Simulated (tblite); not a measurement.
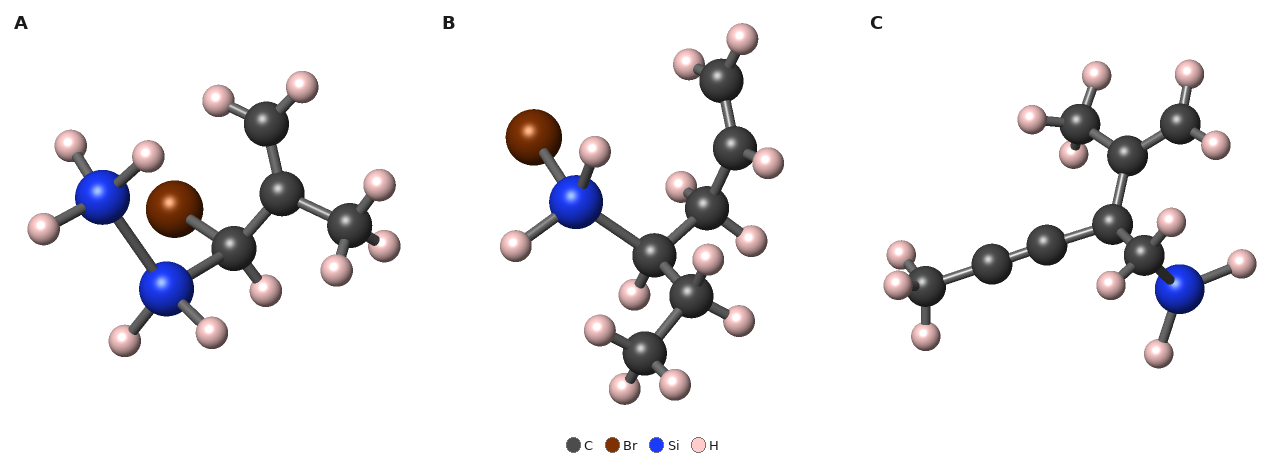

Source: calculation with tblite.

```xyz
21
charge 0, multiplicity 1
C     2.8295    1.0171   -0.0104
C     2.0013   -0.0034    0.1197
C     1.0513   -0.4540   -0.9448
C    -0.4252   -0.2464   -0.5553
C    -0.8319   -1.1692    0.5963
C    -2.3356   -1.1901    0.8386
Si   -0.7937    1.5760   -0.1587
Br    0.0205    2.8227   -1.8072
H     3.4969    1.3142    0.7812
H     2.8802    1.5968   -0.9180
H     1.9789   -0.5728    1.0406
H     1.2133   -1.5193   -1.1418
H     1.2625    0.0893   -1.8691
H    -1.0241   -0.5360   -1.4297
H    -0.3268   -0.8655    1.5162
H    -0.5017   -2.1863    0.3626
H    -2.8676   -1.4344   -0.0793
H    -2.6910   -0.2257    1.1954
H    -2.5880   -1.9386    1.5870
H    -2.2178    1.8913   -0.1759
H    -0.1400    2.0512    1.0520
```

Question: Which picture belongs to the input above?

Answer: B. The file holds C6H13BrSi, `C=CC[C@@H](CC)[SiH2]Br`.

Cost: 3 timed runs behind this (inputs of 18 to 21 atoms) took 1.4 to 1.8 s of wall time each, on one thread of Arm Neoverse N1. The hosts were shared with other jobs.
